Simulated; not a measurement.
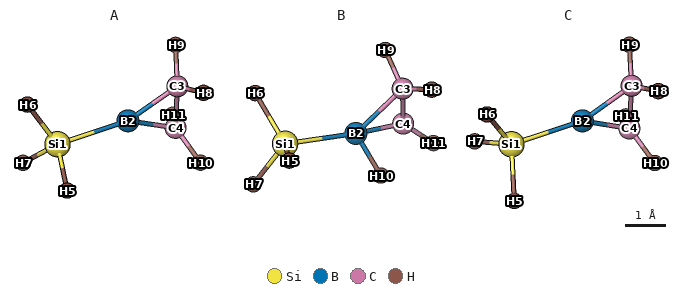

3 geometries from a converged minimum-energy path of C₂H₇BSi, shuffled. A ball-and-stick model, seen from a free direction.

Level of theory: RKS PBE/6-31G*. Run with 9 movable images; climbing image; force threshold 0.05 eV/Å; iteration limit 45; starting path through a guess of the saddle point.

**Which frame is the top of the path?**

B. In order along the path, whose images run from 0 to 10: C (image 0, 0.00 eV), A (image 1, 0.00 eV), B (image 4, +1.16 eV). Breaking: B2–C3 (1.55 → 1.69 at the top → 2.55 Å), C4–H10 (1.10 → 1.57 at the top → 2.37 Å). Forming: B2–H10 (2.30 → 1.26 at the top → 1.21 Å).

The run took 9.1 min on 1 thread of Arm Neoverse V1, with other jobs on the host, peak memory 0.15 GiB.
